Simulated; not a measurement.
Run report: CmSi2, single-point calculation

CmSi2 (I4₁/amd, 6 atoms in the cell), computed with DFT PBE+U, scalar-relativistic, plane waves, PAW, Ueff = 4 eV on Cm f, spin-polarised.

It belongs to a series of runs on one base structure; here: the base's level on the hybrids' mesh. Figures and captions count atoms from 1; the log counts them from 0 in places.

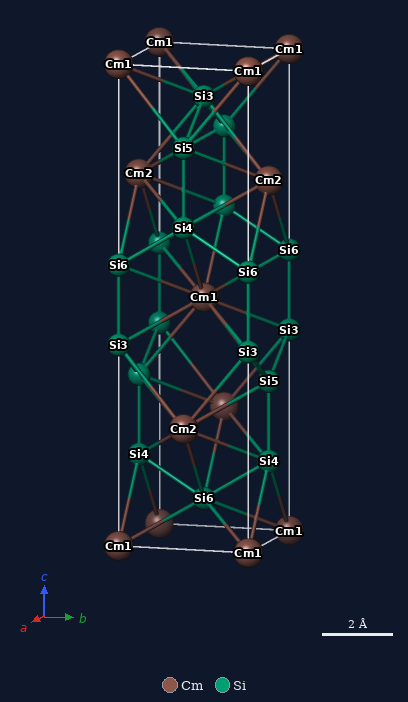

The structure (ball-and-stick view of the cell 2 times as large as that of the calculation, set on its symmetry axes, seen slightly off an axis; atoms are numbered from 1 in the order of the input). Near neighbours in the crystal (not all of them lie inside the picture): Cm has 12 Si at 3.00 to 3.06 Å; Si has 6 Cm at 3.00 to 3.06 Å and 3 Si at 2.29 to 2.33 Å.

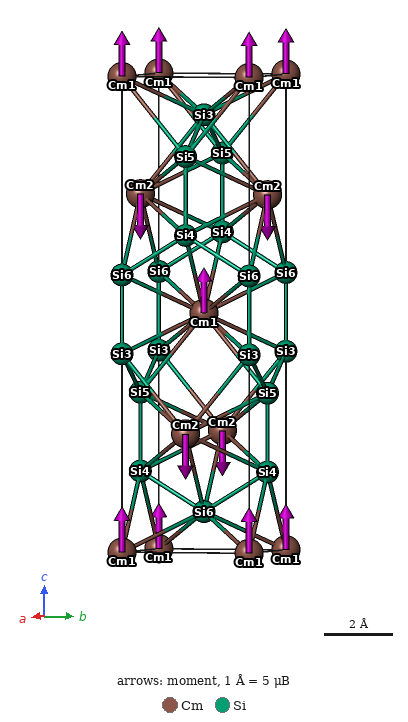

Magnetic moments of the sites as pink arrows (ball-and-stick view of the cell 2 times as large as that of the calculation, set on its symmetry axes, seen at an oblique angle; atoms are numbered from 1 in the order of the input); small moments hardly show. The run is collinear, so the axis drawn is arbitrary. Site moments: Cm2 (−6.83 μB); Cm1 (6.83 μB). They are counted near the atoms and needn't add up to the moment of the cell.

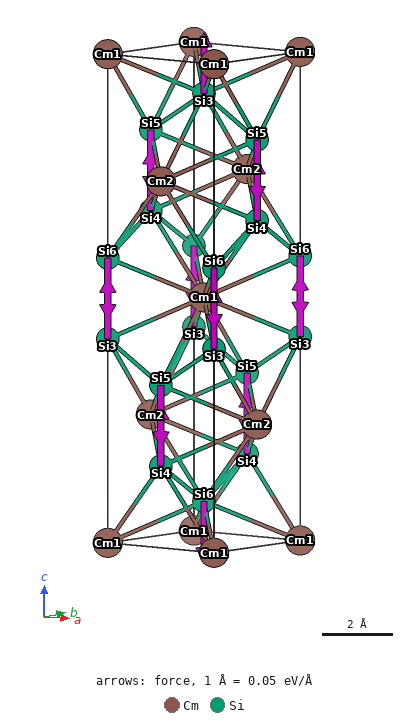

Forces on the atoms as pink arrows (ball-and-stick view of the cell 2 times as large as that of the calculation, set on its symmetry axes, seen at an oblique angle; atoms are numbered from 1 in the order of the input). The largest act on all 4 Si atoms (0.09 eV/Å). The geometry is not a stationary point of this energy.

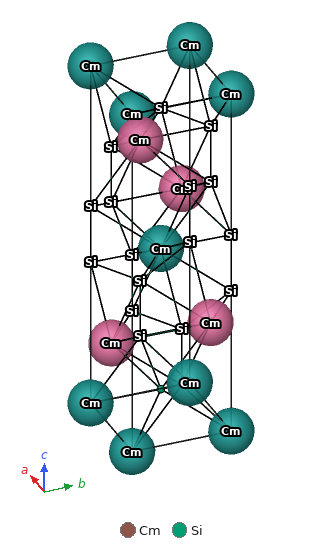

Isosurfaces of the spin density (up minus down) at +0.6 (teal) and −0.6 e/Å³ (pink), seen at an oblique angle. Sticks mark near contacts. The outline is the cell set on symmetry axes of the magnetic structure. The cell of the calculation (6 atoms) carries 0.0 μB net. Core electrons are frozen (PAW), so the fields are smoothed inside the atomic spheres.

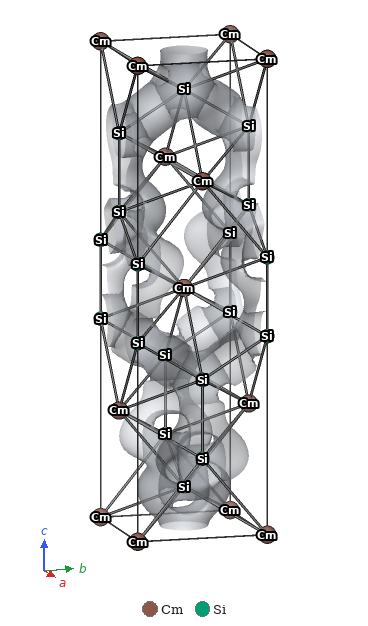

Isosurface of the electron localisation function at 0.65 (grey), seen slightly off an axis. Only the valence region is drawn (cores and ρ < 0.01 e/Å³ removed). Sticks mark near contacts. The outline is the cell set on symmetry axes of the magnetic structure. The ELF exceeds this value in one network that runs through the whole crystal, counted in one cell of 12 atoms. Cm–Si (3.00 Å): the ELF peaks at about 0.65 in the valence shell of Si, 0.9 Å from its nucleus, and drops to about 0.15 between the two atoms (a polar contact without a shared pair, in a metal).

The input that produced these results follows, with the program's output.

## Input file
```yaml
crystal:
  lattice:
    - [-1.9565312692, 1.9565312692, 7.0362192315]
    - [1.9565312692, -1.9565312692, 7.0362192315]
    - [1.9565312692, 1.9565312692, -7.0362192315]
  atoms:
    - { symbol: Cm, position: [0.0, 0.0, 0.0], spin: 7.51 }
    - { symbol: Cm, position: [0.75, 0.25, 0.5], spin: -7.51 }
    - { symbol: Si, position: [0.4171458765, 0.4171458765, 0.0] }
    - { symbol: Si, position: [0.1671448484, 0.6671448484, 0.5] }
    - { symbol: Si, position: [0.3328551516, 0.8328551516, 0.5] }
    - { symbol: Si, position: [0.5828541235, 0.5828541235, 0.0] }
basis:
  ecutwfc: 420
  ecutrho_ratio: 4
kpoints:
  mp_grid: { grid: [6, 6, 6] }
hamiltonian:
  xc: pbe
  hubbard: { sites: [{ species: Cm, l: f, u_eff: 4.0 }] }
scf:
  occupations: { method: gaussian, width: 0.05 }
  lower_state_search: "off"
output:
  forces: true
  stress: true
  eigenvalues: true
  populations: true
  hubbard: { sites: [{ species: Cm, l: f }] }
  write_density: true
  write_potential: true
  elf: true
  volumetric_format: npy
magnetization:
  spin_polarized: true
checkpoint:
  read: start.run
  write: ck
  compress: false
  write_wavefunctions: false
  write_every: 100000
```

Command:
```bash
dft run input.yaml --threads 8 --pin off --max-ram 12288MiB --backend cpu --events-out ev --progress --plain --runs-dir out
```

## Output
```
Warning: checkpoint.read: spin seed differs: saved 2d2b20014210…, current 6a38f4db04da…; the loaded state replaces the seed-built initial guess (but the starting_ns of a DFT+U solve that opens without the state's occupation matrices), so the run may converge into the producing seed's basin, or, where the symmetry group that follows from this deck's starting moments and starting_ns does not hold the saved magnetisation, lose that magnetisation at its first build. Where atoms have moved since the state was saved, this difference can also decide whether moments are moved with them. A self-consistent run of this deck without the state starts from its starting moments and, under a DFT+U term, its starting_ns
Warning: checkpoint.read: basis.fft_grid_basis: the saved state records [[1, 0, 1], [0, 1, 1], [0, 0, 1]]; without it this run's FFT boxes would lie on [[1, -1, 0], [0, 1, 0], [1, 0, 1]]; this run lays them on the saved basis, on which the saved density and orbitals are stored
Cm: projections on atomic orbitals take those of the free atom [Xe 4f14 5d10] 5f7 6s2 6p6 6d1 7s2, of charge +0.00 (hamiltonian.pseudopotentials.projection_atoms); the dataset's partial waves leave at most 1.5e-4 of an orbital's norm unspanned inside its sphere
Si: projections on atomic orbitals take those of the free atom [Ne] 3s2 3p2, of charge +0.00 (hamiltonian.pseudopotentials.projection_atoms); the dataset's partial waves leave at most 6.1e-8 of an orbital's norm unspanned inside its sphere
Engine: dft, aarch64-unknown-linux-gnu
Pseudopotentials: kind: paw
Pseudopotential: Cm, paw, valence charge 18, recommended cutoff 420 eV (normal), Cm.paw
Pseudopotential: Si, paw, valence charge 4, recommended cutoff 420 eV (normal), Si.paw
Functional definition: PBE
  parameter kappa = 0.804
  parameter beta = 0.06672455060314922
  exchange = pbe_x(kappa = kappa, mu = beta*pi^2/3)
  correlation = pbe_c(beta = beta)
Crystal: 6 atoms, lattice volume = 107.739 Å³
Basis set: ecut = 420 eV, 2123 PW (Γ), FFT grids on a1+a3, a2+a3, a3, exchange–correlation on 54×54×108 points (8 copies of the dense FFT grid, shifted against one another)
Bands: 41, of which v1, the nominal top of the filled ones, is band 26 counted from 1 (25 counted from 0)
Symmetry: 8 space group operations
Space group: I-4m2 (ITA 119), of the structure as read, at distance tolerance 4.8e-5 Å
Magnetic group: BNS 141.558 (UNI 1218), of the structure as read, at distance tolerance 4.8e-5 Å
k-points: 30 of 216 (time reversal used)
Non-local potential: Cm, projectors of the file, l = 0: 3, l = 1: 2, l = 2: 2, l = 3: 3
Non-local potential: Si, projectors of the file, l = 0: 2, l = 1: 2, l = 2: 2
PAW form: soft (Blöchl's): semilocal exchange-correlation on the pseudo side does not see the compensation charge
PAW one-centre angular grid: Cm, 590 points (default); XC on 64 Gauss nodes
PAW one-centre angular grid: Si, 110 points (default); XC on 64 Gauss nodes
Initial density: read from a saved state, or passed on in memory by an earlier SCF of this step, an earlier step, the calling program or the single point that the run made first
Starting moments: Σ|m| = 15.02 μB on 2 of 6 sites; this step starts from the density that it was given
Initial wavefunctions: pseudopotential atomic-orbital guess
Functional: x = pbe(κ = 0.804, μ = 0.2195149727645171), c = pbe(β = 0.06672455060314922)
iter 1 solved again at ethr=1.44e-6 eV; its pass at ethr=3.10e-3 eV (dr2=7.50e-4 eV) is discarded
SCF iter   1: F=—  HF=-34933.666339 eV  |F-HF|=—  |Δ(HF+E_count)|=         —  Δρ=4.21e-4 (↑4.21e-4 ↓4.21e-4)  dr2=5.82e-4  dr2_m=6.88e-5  M=-0.000 μB ∫|m|=14.529 μB  β_m=0.30  ethr=1.44e-6  ⟨swp⟩=2.9  Hψ=16890  notcnv=0
preconditioner: auto → Resta (q_TF=auto, 2.416 Å⁻¹)  ε∞=5.5  [insulator: Δε(μ)=0.085 eV  Ē_g=11.739 eV  σ=0.050 eV  W_gap=0.76  n_scr=24 (ndim 8)  ℏωp=24.8 eV  f_vac=0.000  D(μ)=2.38/eV (n_scr^D=12)  ε∞_Penn≈5.5]
spin=Collinear: Resta preconditioning applied to the charge; magnetization (m = ρ↑ − ρ↓) channel mixes plain (no charge-response kernel on spin).
SCF iter   2: F=—  HF=-34933.666368 eV  |F-HF|=—  |Δ(HF+E_count)|=   2.93e-5  Δρ=3.24e-4 (↑3.24e-4 ↓3.24e-4)  dr2=3.16e-4  dr2_m=4.57e-5  M=-0.000 μB ∫|m|=14.527 μB  β_m=0.65  ethr=1.12e-6  ⟨swp⟩=1.0  Hψ=2460  notcnv=0
SCF iter   3: F=—  HF=-34933.666449 eV  |F-HF|=—  |Δ(HF+E_count)|=   8.12e-5  Δρ=4.52e-5 (↑4.52e-5 ↓4.51e-5)  dr2=5.71e-6  dr2_m=9.18e-7  M=-0.000 μB ∫|m|=14.519 μB  β_m=0.64  ethr=6.07e-7  ⟨swp⟩=2.0  Hψ=3542  notcnv=0
SCF iter   4: F=—  HF=-34933.666449 eV  |F-HF|=—  |Δ(HF+E_count)|=   3.39e-7  Δρ=2.30e-5 (↑2.30e-5 ↓2.30e-5)  dr2=9.32e-7  dr2_m=2.40e-7  M=-0.000 μB ∫|m|=14.518 μB  β_m=0.82  ethr=1.10e-8  ⟨swp⟩=2.0  Hψ=3902  notcnv=0
SCF iter   5: F=-34933.666450 eV  HF=-34933.666450 eV  |F-HF|=4.44e-8  |Δ(HF+E_count)|=   1.04e-6  Δρ=4.68e-6 (↑4.66e-6 ↓4.68e-6)  dr2=2.98e-8  dr2_m=1.28e-8  M=-0.000 μB ∫|m|=14.517 μB  ethr=1.92e-10  ⟨swp⟩=8.0  Hψ=15380  notcnv=0
SCF 1 converged in 5 iterations: F = -34933.666450 eV  dr2 = 2.98e-8
  greatest PAW one-centre occupation: 0.994 electrons in one spin orbital (limit 2), on the Cm atom at site 0 (counted from 0), in its partial waves of l = 0
SCF converged after 5 iterations
Magnetization: -0.0000 μB (26.0000 up, 26.0000 down)
Absolute magnetization: 14.5184 μB (∫|ρ↑−ρ↓|, with the PAW one-centre terms)
Spin contamination: 7.0989 ħ² per cell (⟨S²⟩ above its minimum at these occupations)
Per-site moments (μB) at R_I (Å): [(6.830220123425905, 1.238564541298746), (-6.830226407223576, 1.238566858798808), (-0.016842970129439094, 0.9438075904046344), (0.016842597948123993, 0.9438075904046345), (0.016842597948123646, 0.9438075904046344), (-0.016842970129439267, 0.9438075904046345)]
Free energy (F): -34933.666450 eV
Harris-Foulkes:  -34933.666450 eV  (|F-HF|=4.44e-8)
Internal energy: -34933.663496 eV  (E = F + TS)
E sigma→0 (E₀):  -34933.664973 eV
Entropy (-TS):   -0.002954 eV (-0.492 meV/atom)
Fermi energy:    14.692141 eV
--- Per-component energies (eV) ---
  E_band       = 130.624251
  E_kinetic    = 897.659103
  E_local      = -3832.574619  (includes V_loc(G=0)·N_el)
  E_nonlocal   = 1653.910841
  E_hartree    = 1489.276686
  E_xc         = -585.240561
  E_vxc        = -588.007475  (∫ρ·V_xc dr)
  E_hubbard    = 0.640621  (on-site DFT+U / exact-exchange correction)
  E_vhub       = -27.006320  (the Hubbard potential's part of the band-sum identity)
  E_paw        = -29854.741191  (= ΣΔE_a)
  E_vpaw       = -951.907089  (= ΣTr[D̂ρ^β])
  E_aug_tail   = 0.000027  (compensation charges beyond the density's cutoff)
  E_ewald      = -4702.594401
  E_smearing   = -0.002954  (= −TS)
  E_closure    = 0.000000  (closes the sum)
  Σ components = -34933.666450   (vs F -34933.666450, Δ=0.00e0)
--- Forces (eV/Å), atoms counted from 1 ---
  atom   1  Cm     0.00000000     0.00000000     0.00000000
  atom   2  Cm    -0.00000000     0.00000000     0.00000000
  atom   3  Si    -0.00000000     0.00000000     0.08878999
  atom   4  Si     0.00000000     0.00000000     0.08903299
  atom   5  Si     0.00000000     0.00000000    -0.08903299
  atom   6  Si    -0.00000000     0.00000000    -0.08878999
  max |Σ_I F_I| component: 2.78e-17 eV/Å
--- Stress (GPa, compression-positive) ---
       11.357748       0.000000       0.000000
        0.000000      11.357748       0.000000
        0.000000      -0.000000      10.716639
  P = ⅓ Tr σ = 11.1440 GPa (111.440 kbar)
--- Band table (eV; the first three rows and the last of 60) ---
  k-point 0 ↑: bands = ["-37.3020", "-33.5084", "-7.3845", "-7.1928", "-7.1928", "-4.6784", "-4.4645", "-4.4645", "2.0137", "4.9364", "5.4525", "9.2737", "9.2737", "9.2785", "9.3674", "9.4531", "9.4531", "9.4825", "10.9261", "11.1909", "11.1909", "12.0563", "12.4460", "12.4460", "13.4000", "13.9858", "14.3379", "15.6934", "15.9252", "15.9252", "16.5154", "17.0760", "17.2768", "17.2768", "17.5760", "17.5760", "17.6723", "17.8023", "18.2483", "18.3731", "18.3731"]
  k-point 1 ↑: bands = ["-37.2994", "-33.5048", "-7.3546", "-7.2835", "-7.2623", "-4.6475", "-4.6051", "-4.5547", "2.6968", "4.9876", "5.9483", "8.9119", "9.1889", "9.3380", "9.3828", "9.3855", "9.4047", "9.4688", "9.9039", "10.0807", "10.7759", "11.3997", "12.2185", "13.6673", "13.7547", "14.2020", "14.4235", "14.5774", "15.7592", "16.2627", "16.7281", "17.1383", "17.3571", "17.4511", "17.5093", "17.6304", "17.6893", "18.1726", "18.2918", "18.6482", "19.1400"]
  k-point 2 ↑: bands = ["-37.2942", "-33.4977", "-7.4191", "-7.4010", "-7.2977", "-4.7866", "-4.7457", "-4.5707", "3.8815", "5.4550", "5.4586", "8.1603", "9.1105", "9.2314", "9.4260", "9.4328", "9.4744", "9.4875", "9.6876", "9.7410", "9.8366", "10.7185", "12.1298", "12.3322", "12.8396", "14.2091", "15.1580", "15.8623", "16.5530", "16.9486", "17.2939", "17.3301", "17.3967", "17.4093", "17.6981", "17.8058", "18.5858", "18.9591", "19.0410", "19.4426", "19.8909"]
  k-point 29 ↓: bands = ["-37.3021", "-33.5083", "-7.3726", "-7.1932", "-7.1932", "-4.7139", "-4.4637", "-4.4637", "2.9375", "2.9453", "8.0525", "8.1308", "9.2807", "9.2807", "9.4059", "9.4623", "9.4623", "9.4822", "9.6688", "11.1515", "11.1515", "12.0139", "12.3536", "12.3982", "12.3982", "15.6775", "15.6775", "15.7119", "16.2312", "16.5733", "16.9051", "17.3120", "17.3817", "17.4616", "17.4616", "17.7580", "18.0214", "18.0214", "18.1424", "18.2131", "18.2643"]
Occupation matrices written to [file]
--- Löwdin populations: 6 sites ---
  site symbol       q [e]    m [muB]
     0     Cm     18.1344     7.1960
     1     Cm     18.1344    -7.1960
     2     Si      3.8589    -0.0451
     3     Si      3.8590     0.0451
     4     Si      3.8590     0.0451
     5     Si      3.8589    -0.0451
  spilling = 0.005680 (of n_electrons = 52.000000)
--- Occupation matrices: 2 shells (run DFT+U table (all-electron-ortho-atomic); ε = 1.64e-3) ---
  Cm0 f_5F: site group D2d (-42m)
  Cm0 f_5F up     Tr n = 6.9545  λ = 0.990 0.993 0.993 0.994 0.995 0.995 0.995  [xyz 1.00 A2(1.00) | 6× z3 0.17 E(0.67)]
  Cm0 f_5F dn     Tr n = 0.1174  λ = 0.010 0.010 0.013 0.016 0.017 0.017 0.036  [2× xz2 0.39 E(1.00) | z(x2-y2) 1.00 A1(1.00) | 3× z3 0.33 E(0.67) | xyz 1.00 A2(1.00)]
  Cm1 f_5F: site group D2d (-42m)
  Cm1 f_5F up     Tr n = 0.1174  λ = 0.010 0.010 0.013 0.016 0.017 0.017 0.036  [2× xz2 0.39 E(1.00) | z(x2-y2) 1.00 A1(1.00) | 3× z3 0.33 E(0.67) | xyz 1.00 A2(1.00)]
  Cm1 f_5F dn     Tr n = 6.9545  λ = 0.990 0.993 0.993 0.994 0.995 0.995 0.995  [xyz 1.00 A2(1.00) | 6× z3 0.17 E(0.67)]
  Tr n, λ and their labels are of the run-group-symmetrised matrices; stabiliser: 16 of 32 elements of G0×{1,Θ} (closed), max defect 1.7e-6 at τ = 3.5e-4
```

## File populations.tsv
```
# site	symbol	l	j	q_up	q_dn
# orbitals = lowdin
# n_electrons = 52.000000
# spilling = 0.005680
# projection_atom_Cm: [Xe 4f14 5d10] 5f7 6s2 6p6 6d1 7s2
# projection_atom_Si: [Ne] 3s2 3p2
0	Cm	0_6S	-	0.971560	0.975633
0	Cm	0_7S	-	0.200920	0.169914
0	Cm	1_6P	-	2.983782	2.973746
0	Cm	2_6D	-	1.552113	1.228344
0	Cm	3_5F	-	6.956844	0.121560
1	Cm	0_6S	-	0.975633	0.971560
1	Cm	0_7S	-	0.169914	0.200921
1	Cm	1_6P	-	2.973746	2.983782
1	Cm	2_6D	-	1.228339	1.552111
1	Cm	3_5F	-	0.121559	6.956845
2	Si	0_3S	-	0.534241	0.550389
2	Si	1_3P	-	1.372669	1.401649
3	Si	0_3S	-	0.550391	0.534244
3	Si	1_3P	-	1.401648	1.372669
4	Si	0_3S	-	0.550391	0.534244
4	Si	1_3P	-	1.401648	1.372669
5	Si	0_3S	-	0.534241	0.550389
5	Si	1_3P	-	1.372669	1.401649
```

## Results in brief

| quantity | value |
| --- | --- |
| outcome | converged |
| space group (tolerance 0.01 Å) | I4₁/amd (141) |
| electrons treated | 52 |
| free energy | −34933.6664 eV |
| Fermi energy | 14.692 eV |
| gap on the k-point mesh | none (metallic) |
| net moment of the cell | 0.00 μB |
| integrated absolute moment | 14.52 μB |
| pressure | 11.14 GPa |
| largest force (length of the vector) | 0.089 eV/Å |
| hardware | 8 threads of Arm Neoverse V1, 24 GiB of memory available, shared host |
| wall time | 5.4 s (CPU time 36 s) |
| peak memory | 0.68 GiB |

## Notes

The electronic state found may not be the lowest one. The program warns: the state was not tested for a lower one. DFT+U on an f shell has many self-consistent states, and spin–orbit coupling is left out here. The cell is under a pressure of 11.1 GPa at this level, so it is not at its equilibrium volume.
